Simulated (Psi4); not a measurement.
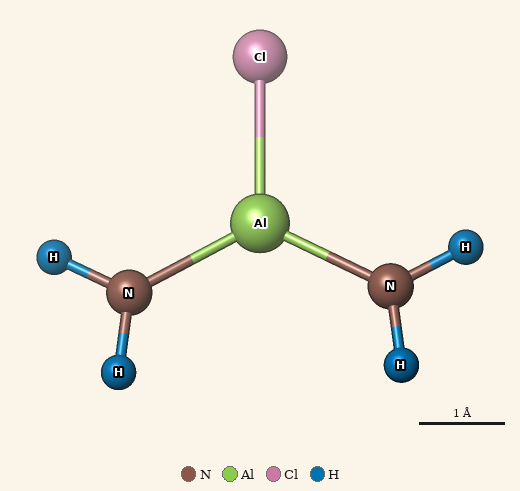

**Figure 1.** The structure (ball-and-stick view, seen at a tilt). Sticks mark near contacts.

# Single-point calculation of AlN2H4Cl

The run: single-point calculation of AlN2H4Cl. Method and program: wB97M-V/def2-TZVPP, RKS (Psi4 1.11).

The geometry comes from this level: own PBE0/def2-TZVP.

**The input (job.py)**
```python
import psi4

psi4.set_memory('3300 MB')
psi4.set_num_threads(2)
psi4.core.set_output_file('psi4.out', False)

with open('alclh4n2.xyz') as f:
    atoms = ''.join(f.readlines()[2:])
geom = psi4.geometry('0 1\n' + atoms + 'symmetry c1')

psi4.set_options({
    'basis': 'def2-TZVPP',
    'reference': 'rks',
    'scf_type': 'df',
    'dft_radial_points': 99,
    'dft_spherical_points': 590,
    'dft_vv10_postscf': True,
})

result = psi4.energy("wb97m-v")
print(f'total energy {result:.8f} hartree = {result * 27.211386:.5f} eV')
for k, v in sorted(psi4.core.scalar_variables().items()):
    print(f'{k:45s} {v:18.10f}')
```

**File alclh4n2.xyz**
```
8
AlClH4N2
N     -0.526320     1.482190    -0.174220
Al    -0.236090    -0.237790    -0.392570
N      0.826730    -1.176910     0.646040
Cl    -1.205770    -1.218970    -1.973570
H     -1.134580     2.025960    -0.762990
H     -0.128060     2.056310     0.549510
H      1.347460    -0.818820     1.428740
H      0.997900    -2.161260     0.527450
```

Command:
```bash
python job.py
```

**The program's output**
```
=> Loading Basis Set <=

    Name: DEF2-TZVPP
    Role: ORBITAL
    Keyword: BASIS

         ---------------------------------------------------------
                                   SCF
                              RKS Reference
                        2 Threads,   3147 MiB Core
         ---------------------------------------------------------

  ==> Geometry <==

    Molecular point group: c1
    Full point group: C1

    Geometry (in Angstrom), charge = 0, multiplicity = 1:

       Center              X                  Y                   Z               Mass
    ------------   -----------------  -----------------  -----------------  -----------------
         N           -0.066296560282     1.946678274212     0.583775337721    14.003074004430
         AL           0.223933439718     0.226698274212     0.365425337721    26.981538530000
         N            1.286753439718    -0.712421725788     1.404035337721    14.003074004430
         CL          -0.745746560282    -0.754481725788    -1.215574662279    34.968852682000
         H           -0.674556560282     2.490448274212    -0.004994662279     1.007825032230
         H            0.331963439718     2.520798274212     1.307505337721     1.007825032230
         H            1.807483439718    -0.354331725788     2.186735337721     1.007825032230
         H            1.457923439718    -1.696771725788     1.285445337721     1.007825032230

  Running in c1 symmetry.

  Rotational constants: A =      0.19914  B =      0.10642  C =      0.06936 [cm^-1]
  Rotational constants: A =   5969.98923  B =   3190.42961  C =   2079.25511 [MHz]
  Nuclear repulsion =  197.337458689655591

  Charge       = 0
  Multiplicity = 1
  Electrons    = 48
  Nalpha       = 24
  Nbeta        = 24

  ==> Algorithm <==

  SCF Algorithm Type is DF.
  DIIS enabled.
  MOM disabled.
  Fractional occupation disabled.
  Guess Type is SAD.
  Energy threshold   = 1.00e-06
  Density threshold  = 1.00e-06
  Integral threshold = 1.00e-12

  ==> Primary Basis <==

  Basis Set: DEF2-TZVPP
    Blend: DEF2-TZVPP
    Number of shells: 74
    Number of basis functions: 202
    Number of Cartesian functions: 228
    Spherical Harmonics?: true
    Max angular momentum: 3

  ==> DFT Potential <==

   => LibXC <=

    Version 7.1.2

   => Composite Functional: WB97M-V <=

    wB97M-V Hyb-GGA Exchange-Correlation Functional

    Deriv               =              1
    GGA                 =           TRUE
    Meta                =           TRUE

    Exchange Hybrid     =           TRUE
    MP2 Hybrid          =          FALSE

   => Exchange-Correlation Functionals <=

    1.0000   wB97M-V exchange-correlation functional

   => Exact (HF) Exchange <=

    0.8500            HF,LR [omega = 0.3000]
    0.1500               HF

   => LibXC Density Thresholds  <==

    XC_HYB_MGGA_XC_WB97M_V:  1.00E-13

   => VV10 Non-Local Parameters <=

    VV10 B              =     6.0000E+00
    VV10 C              =     1.0000E-02

   => Molecular Quadrature <=

    Radial Scheme          =       TREUTLER
    Pruning Scheme         =           NONE
    Nuclear Scheme         =       TREUTLER

    Blocking Scheme        =         OCTREE
    BS radius alpha        =              1
    Pruning alpha          =              1
    Radial Points          =             99
    Spherical Points       =            590
    Total Points           =         444020
    Total Blocks           =           3190
    Max Points             =            256
    Max Functions          =            186
    Weights Tolerance      =       1.00E-15

   => Loading Basis Set <=

    Name: (DEF2-TZVPP AUX)
    Role: JKFIT
    Keyword: DF_BASIS_SCF

  ==> Integral Setup <==

  DFHelper Memory: AOs need 0.415 GiB; user supplied 0.415 GiB.
  SCF_SUBTYPE=INCORE selected. In-core MEM_DF algorithm will be used.
  Using in-core AOs.

  ==> MemDFJK: Density-Fitted J/K Matrices <==

    J tasked:                   Yes
    K tasked:                   Yes
    wK tasked:                  Yes
    Omega:                3.000E-01
    Memory [MiB]:               424
    Algorithm:                 Core
    Schwarz Cutoff:           1E-12
    Mask sparsity (%):       8.0286
    Fitting Condition:        1E-10

   => Auxiliary Basis Set <=

  Basis Set: (DEF2-TZVPP AUX)
    Blend: DEF2-UNIVERSAL-JKFIT
    Number of shells: 150
    Number of basis functions: 482
    Number of Cartesian functions: 576
    Spherical Harmonics?: true
    Max angular momentum: 4

  Cached 33.4% of DFT collocation blocks in 1.380 [GiB].

  Minimum eigenvalue in the overlap matrix is 9.7119380253E-04.
  Reciprocal condition number of the overlap matrix is 1.4706054131E-04.
    Using symmetric orthogonalization.

  ==> Pre-Iterations <==

  SCF Guess: Superposition of Atomic Densities via on-the-fly atomic UHF (no occupation information).

   -------------------------
    Irrep   Nso     Nmo
   -------------------------
     A        202     202
   -------------------------
    Total     202     202
   -------------------------

  VV10: post-SCF option active

  ==> Iterations <==

                           Total Energy        Delta E     RMS |[F,P]|

   @DF-RKS iter SAD:  -813.94341814612585   -8.13943e+02   0.00000e+00
   @DF-RKS iter   1:  -814.46909048748125   -5.25672e-01   5.14251e-03 DIIS/ADIIS
   @DF-RKS iter   2:  -814.48470851921866   -1.56180e-02   4.86756e-03 DIIS/ADIIS
   @DF-RKS iter   3:  -814.88686912746221   -4.02161e-01   3.47639e-04 DIIS/ADIIS
   @DF-RKS iter   4:  -814.88884275945077   -1.97363e-03   9.74941e-05 DIIS
   @DF-RKS iter   5:  -814.88899516354775   -1.52404e-04   1.96118e-05 DIIS
   @DF-RKS iter   6:  -814.88900423000950   -9.06646e-06   6.22835e-06 DIIS
   @DF-RKS iter   7:  -814.88900498408202   -7.54073e-07   1.13569e-06 DIIS
   @DF-RKS iter   8:  -814.88900502875208   -4.46701e-08   3.42714e-07 DIIS
  Energy and wave function converged.

  ==> Computing Non-Self-Consistent VV10 Energy Correction <==

  ==> Post-Iterations <==

   Electrons on quadrature grid:
      Ntotal   =   48.0000002197 ; deviation = 2.197e-07

    Orbital Energies [Eh]
    ---------------------

    Doubly Occupied:

       1A   -101.844329     2A    -56.303408     3A    -14.474184
       4A    -14.474176     5A     -9.618684     6A     -7.319609
       7A     -7.316935     8A     -7.316644     9A     -4.288945
      10A     -2.805477    11A     -2.802049    12A     -2.799218
      13A     -0.957706    14A     -0.947038    15A     -0.917540
      16A     -0.590960    17A     -0.581313    18A     -0.563840
      19A     -0.494357    20A     -0.463144    21A     -0.426753
      22A     -0.415778    23A     -0.378855    24A     -0.356984

    Virtual:

      25A      0.051040    26A      0.088906    27A      0.100475
      28A      0.111697    29A      0.141863    30A      0.164594
      31A      0.166449    32A      0.205602    33A      0.213668
      34A      0.242733    35A      0.250606    36A      0.270759
      37A      0.294368    38A      0.297956    39A      0.304145
      40A      0.383887    41A      0.416975    42A      0.447759
      43A      0.456663    44A      0.467366    45A      0.469474
      46A      0.514777    47A      0.517442    48A      0.523194
      49A      0.532709    50A      0.539031    51A      0.566767
      52A      0.570232    53A      0.594800    54A      0.608487
      55A      0.610298    56A      0.636480    57A      0.656852
      58A      0.667658    59A      0.680778    60A      0.716146
      61A      0.781529    62A      0.804119    63A      0.807011
      64A      0.818516    65A      0.825253    66A      0.882351
      67A      0.894415    68A      0.925341    69A      0.929852
      70A      0.933725    71A      1.013301    72A      1.030412
      73A      1.064515    74A      1.082590    75A      1.125076
      76A      1.131683    77A      1.136698    78A      1.160293
      79A      1.166670    80A      1.246123    81A      1.246734
      82A      1.280904    83A      1.328239    84A      1.391110
      85A      1.402539    86A      1.412774    87A      1.519727
      88A      1.603911    89A      1.620468    90A      1.626508
      91A      1.660319    92A      1.680372    93A      1.731702
      94A      1.755116    95A      1.837358    96A      1.876759
      97A      1.895444    98A      1.905963    99A      1.948705
     100A      2.013138   101A      2.016535   102A      2.018749
     103A      2.127509   104A      2.193748   105A      2.198527
     106A      2.225079   107A      2.225396   108A      2.270460
     109A      2.325583   110A      2.344744   111A      2.347975
     112A      2.352895   113A      2.357185   114A      2.385543
     115A      2.452411   116A      2.477607   117A      2.564085
     118A      2.629058   119A      2.657728   120A      2.761507
     121A      2.885605   122A      3.005908   123A      3.038624
     124A      3.078275   125A      3.097701   126A      3.118718
     127A      3.119850   128A      3.143546   129A      3.232302
     130A      3.264923   131A      3.355199   132A      3.364822
     133A      3.391486   134A      3.394276   135A      3.411946
     136A      3.413194   137A      3.416494   138A      3.442399
     139A      3.580771   140A      3.585278   141A      3.629653
     142A      3.737225   143A      3.784678   144A      3.795372
     145A      3.886511   146A      3.892136   147A      3.943906
     148A      3.950202   149A      3.956455   150A      3.963027
     151A      4.006675   152A      4.008816   153A      4.041527
     154A      4.184407   155A      4.286709   156A      4.313167
     157A      4.317131   158A      4.391254   159A      4.397304
     160A      4.542856   161A      4.552307   162A      4.601960
     163A      4.612452   164A      4.626537   165A      4.631593
     166A      4.779154   167A      4.814729   168A      4.875623
     169A      4.913788   170A      5.030764   171A      5.031354
     172A      5.489393   173A      5.491396   174A      5.564147
     175A      5.574130   176A      5.636634   177A      5.645691
     178A      5.748402   179A      5.778365   180A      5.780307
     181A      5.782499   182A      6.140815   183A      6.197005
     184A      6.500938   185A      6.506164   186A      6.584107
     187A      6.678947   188A      8.200136   189A      8.219187
     190A      8.293940   191A      8.339808   192A      8.355556
     193A      8.670570   194A      9.362055   195A      9.788869
     196A     10.002646   197A     10.927670   198A     10.989055
     199A     11.311604   200A     25.165789   201A     32.855828
     202A     32.959085

    Final Occupation by Irrep:
              A
    DOCC [    24 ]
    NA   [    24 ]
    NB   [    24 ]

  @DF-RKS Final Energy:  -814.69185898600927

   => Energetics <=

    Nuclear Repulsion Energy =            197.3374586896555911
    One-Electron Energy =               -1517.9942352204202507
    Two-Electron Energy =                 552.7154858963690458
    DFT Exchange-Correlation Energy =     -46.9476998107126917
    Empirical Dispersion Energy =           0.0000000000000000
    VV10 Nonlocal Energy =                  0.1971314590989210
    Total Energy =                       -814.6918589860092652

Computation Completed

Properties will be evaluated at   0.000000,   0.000000,   0.000000 [a0]

Properties computed using the SCF density matrix

 Multipole Moments:

 ------------------------------------------------------------------------------------
     Multipole            Electronic (a.u.)      Nuclear  (a.u.)        Total (a.u.)
 ------------------------------------------------------------------------------------

 L = 1.  Multiply by 2.5417464519 to convert [e a0] to [Debye]
 Dipole X            :         -2.7658577            3.2115047            0.4456470
 Dipole Y            :         -2.7985765            3.2518920            0.4533155
 Dipole Z            :         -4.5098597            5.2442285            0.7343688
 Magnitude           :                                                    0.9712846

 ------------------------------------------------------------------------------------

	total time  =         63 seconds =       1.05 minutes
```

**Standard output**
```
total energy -814.69185899 hartree = -22168.89465 eV
CURRENT ENERGY                                   -814.6918589860
CURRENT REFERENCE ENERGY                         -814.6918589860
DD SOLVATION ENERGY                                 0.0000000000
DFT FUNCTIONAL TOTAL ENERGY                      -814.6918589860
DFT TOTAL ENERGY                                 -814.6918589860
DFT VV10 ENERGY                                     0.1971314591
DFT XC ENERGY                                     -46.9476998107
GRID ELECTRONS ALPHA                               24.0000001099
GRID ELECTRONS BETA                                24.0000001099
GRID ELECTRONS TOTAL                               48.0000002197
NUCLEAR REPULSION ENERGY                          197.3374586897
ONE-ELECTRON ENERGY                             -1517.9942352204
PCM POLARIZATION ENERGY                             0.0000000000
PE ENERGY                                           0.0000000000
SCF ITERATION ENERGY                             -814.8890050288
SCF ITERATIONS                                      8.0000000000
SCF TOTAL ENERGY                                 -814.6918589860
TWO-ELECTRON ENERGY                               552.7154858964
XC GRID RADIAL POINTS                              99.0000000000
XC GRID SPHERICAL POINTS                          590.0000000000
XC GRID TOTAL POINTS                           444020.0000000000
```

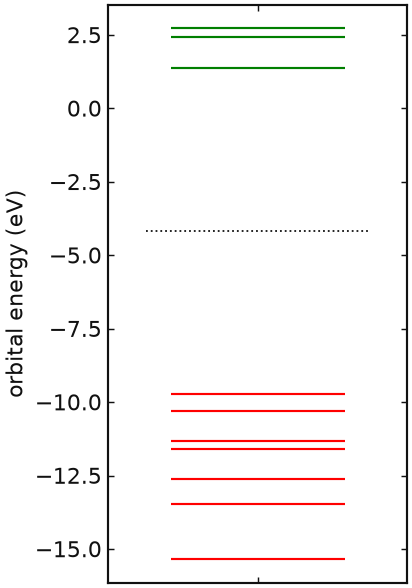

**Figure 2.** Orbital energies near the frontier; the dotted line parts filled from empty levels, and levels within 0.02 eV of each other stand side by side. Highest filled −9.71 eV, lowest empty 1.39 eV, 11.10 eV apart.

**Summary**

- outcome: converged
- total energy: −814.691859 hartree
- basis functions: 202
- HOMO: −9.71 eV
- LUMO: 1.39 eV
- dipole moment: 2.47 D
- hardware: 2 threads of Intel Xeon @ 2.50GHz (Skylake/Cascade Lake), 160 GiB of memory available, shared host
- wall time: 65 s (CPU time 3.8 min)
- peak memory: 2.1 GiB
